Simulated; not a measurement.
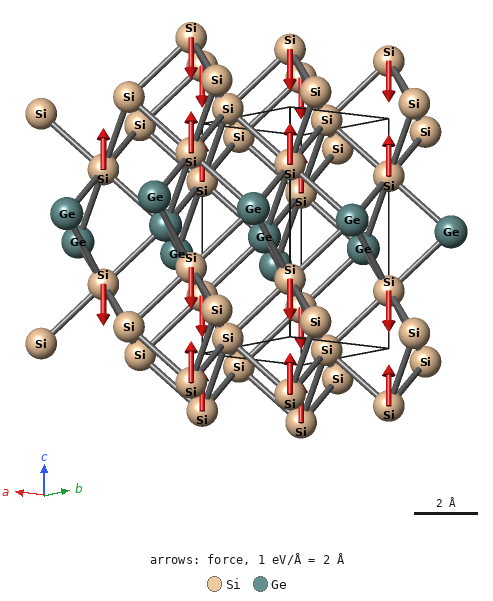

Starting geometry of solid Si3Ge (a generated structure, set up in P-6m2) (coarse preliminary run) with the computed forces as red arrows. A ball-and-stick model of the cell of the calculation, repeated 2 × 1 × 1 with one cell outlined, seen from a free direction.

Level of theory: DFT PBE, scalar-relativistic, plane waves, PAW. Set-up: plane-wave cutoff 420 eV; k-point mesh 6 × 6 × 2; occupations gaussian; smearing width 0.1 eV; no spin polarisation; cell and atoms relaxed; force threshold 0.04 eV/Å; at most 70 steps.

Q: Is this structure relaxed? If not, where do the atoms go?

A: It isn't relaxed: the largest force vector, on Si atoms, is 0.70 eV/Å. The atoms end up moving mostly along the starting forces (cosine between the two patterns 1.00). The energy falls by 1.364 eV per cell of the calculation in 8 accepted moves (11 points after the start). The largest force component goes from 0.7 to 0.0089 eV/Å. The pressure goes from −10.12 to −0.03 GPa. The line search rejected the trial steps at points 6, 8 of the run, counted from 0. At 1 point the geometry stayed and the basis and grid were re-selected for the new cell (energy shift of 0.1 meV per cell of the calculation at most each time). The largest moves relative to the cell, 0.084 Å, are those of Si atoms. Ge stays in place. Cell: a = b 3.483 → 3.648 Å (+4.7 %), c 7.663 → 5.961 Å (−22.2 %). Volume −14.7 %. Some distances before and after: Si–Si 3.832 → 2.813 Å, Si–Si 2.777 → 2.532 Å, Ge–Si 2.777 → 2.629 Å. Bond angles that change, for instance: Si–Si–Si 87.2° → 67.5°, Si–Si–Si 77.7° → 92.1°, Si–Ge–Si 87.2° → 73.6°. The space group stays P-6m2 (No. 187).

Limits of the set-up: the k-point mesh may be coarse for a cell with partly filled bands.

The PBE cell relaxation behind this (4 atoms in its input) took 29 s of wall time on one thread of Arm Neoverse V1, with a peak memory of 0.33 GiB. Command: `dft run input.yaml --threads 1 --pin off --max-ram 2048MiB --backend cpu --events-out ev --progress --plain --runs-dir out`. The host was shared, and the program was a development build.
